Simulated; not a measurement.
# Two runs on C$_{3}$H$_{11}$GeN

System: C$_{3}$H$_{11}$GeN.
Method of run 1: RKS PBE0-D4/def2-TZVPP.

The geometry comes from this level: PBE0-D4/def2-TZVP. Text and figures count atoms from 1; the logs count them from 0 in places.

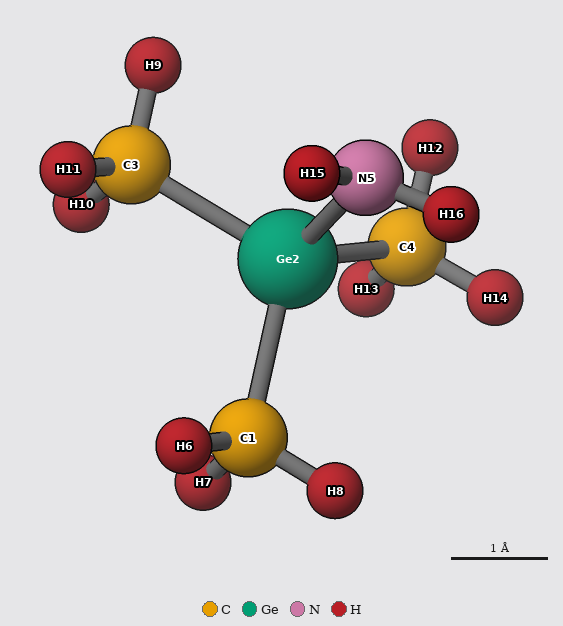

Fig. 1: The structure (ball-and-stick view, seen at a tilt; atoms are numbered from 1 in the order of the input). Sticks mark near contacts.

## The input, run 1
```yaml
crystal:
  periodic: [false, false, false]
  atoms:
    - {symbol: C, position_ang: [-0.980504, 0.455402, -1.549599]}
    - {symbol: Ge, position_ang: [-0.045835, 0.027138, 0.121581]}
    - {symbol: C, position_ang: [1.671576, 0.950377, 0.178931]}
    - {symbol: C, position_ang: [0.158753, -1.905135, 0.293782]}
    - {symbol: N, position_ang: [-0.970260, 0.577121, 1.629610]}
    - {symbol: H, position_ang: [-1.126297, 1.533584, -1.641967]}
    - {symbol: H, position_ang: [-0.406460, 0.111896, -2.413256]}
    - {symbol: H, position_ang: [-1.959885, -0.026673, -1.575383]}
    - {symbol: H, position_ang: [2.191532, 0.716738, 1.109092]}
    - {symbol: H, position_ang: [2.300770, 0.648167, -0.660431]}
    - {symbol: H, position_ang: [1.529501, 2.031731, 0.124764]}
    - {symbol: H, position_ang: [0.667918, -2.146006, 1.228068]}
    - {symbol: H, position_ang: [0.741505, -2.307158, -0.537191]}
    - {symbol: H, position_ang: [-0.815981, -2.397400, 0.294416]}
    - {symbol: H, position_ang: [-1.109883, 1.576805, 1.690172]}
    - {symbol: H, position_ang: [-1.869349, 0.130713, 1.751608]}
basis:
  gaussian: {orbitals: def2-TZVPP}
hamiltonian: {xc: pbe0, dispersion: d4}
output: {orbitals: {seedname: orbitals}}
```

Launched with:
```bash
dft run in.yaml --threads 4 --pin off --events-out ev --progress --plain --max-ram 11315MiB
```

Hardware: 4 threads of Arm Neoverse V1, 23 GiB of memory available, shared host.

## Output (run 1)
```
Functional definition: PBE0
  parameter a = 0.25
  parameter kappa = 0.804
  parameter beta = 0.06672455060314922
  exchange = (1 - a)*pbe_x(kappa = kappa, mu = beta*pi^2/3) + a*exact_x
  correlation = pbe_c(beta = beta)
1745 factors; their error is unknown
mean field evaluation 1: about -61270.8158 eV, gradient 9.4e1 eV
mean field evaluation 2: about -61262.5934 eV, gradient 1.1e2 eV
mean field evaluation 4: about -61288.6726 eV, gradient 5.2e0 eV
mean field evaluation 8: about -61288.7266 eV, gradient 5.9e-2 eV
mean field evaluation 16: about -61288.9847 eV, gradient 3.5e-5 eV
mean field -61288.98472580 eV, -2252.3286455073 hartree, gradient 3.5e-5 eV, S^2 0.000000; 0 other end points of the search recorded, 0 dependent functions left out
reference -61288.98476240 eV, -2252.3286468521 hartree; 34, 34 occupied and 292, 292 virtual orbitals, 1745 factors
Total energy: -61289.26458909 eV, -2252.3389302933 hartree
```

The input of run 2 differs as follows (lines with − go, lines with + come):
```diff
-  gaussian: {orbitals: def2-TZVPP}
+  gaussian: {orbitals: def2-SVP}
```

Predict how the results change.

The total energy of run 2 is 292.4 kcal/mol higher, which measures the change of settings and not a stability. The HOMO goes from −6.83 to −6.60 eV. The LUMO goes from 0.73 to 1.39 eV. The basis functions go from 326 to 143. On the same kind of shared host run 2 took about 0.36 times as long.

## Output (run 2)
```
Functional definition: PBE0
  parameter a = 0.25
  parameter kappa = 0.804
  parameter beta = 0.06672455060314922
  exchange = (1 - a)*pbe_x(kappa = kappa, mu = beta*pi^2/3) + a*exact_x
  correlation = pbe_c(beta = beta)
1674 factors; their error is unknown
mean field evaluation 1: about -61261.8917 eV, gradient 8.1e1 eV
mean field evaluation 2: about -61256.8943 eV, gradient 9.1e1 eV
mean field evaluation 4: about -61276.1621 eV, gradient 2.9e0 eV
mean field evaluation 8: about -61276.3059 eV, gradient 4.1e-2 eV
mean field -61276.30593257 eV, -2251.8627084499 hartree, gradient 7.2e-5 eV, S^2 0.000000; 0 other end points of the search recorded, 0 dependent functions left out
reference -61276.30596445 eV, -2251.8627096215 hartree; 34, 34 occupied and 109, 109 virtual orbitals, 1674 factors
Total energy: -61276.58579114 eV, -2251.8729930627 hartree
```

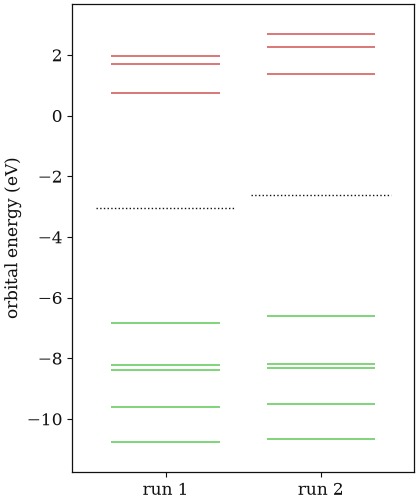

Fig. 2: The five highest filled and three lowest empty orbital energies of the two runs; the dotted lines part filled from empty levels. The HOMO–LUMO gap is 7.56 eV in run 1 and 7.99 eV in run 2.

## The two runs side by side

```csv
quantity,run 1,run 2
outcome,converged,converged
total energy (hartree),−2252.338930,−2251.872993
HOMO (eV),−6.83,−6.60
LUMO (eV),0.73,1.39
basis functions,326,143
wall time (shared host),7 s,2.5 s
```
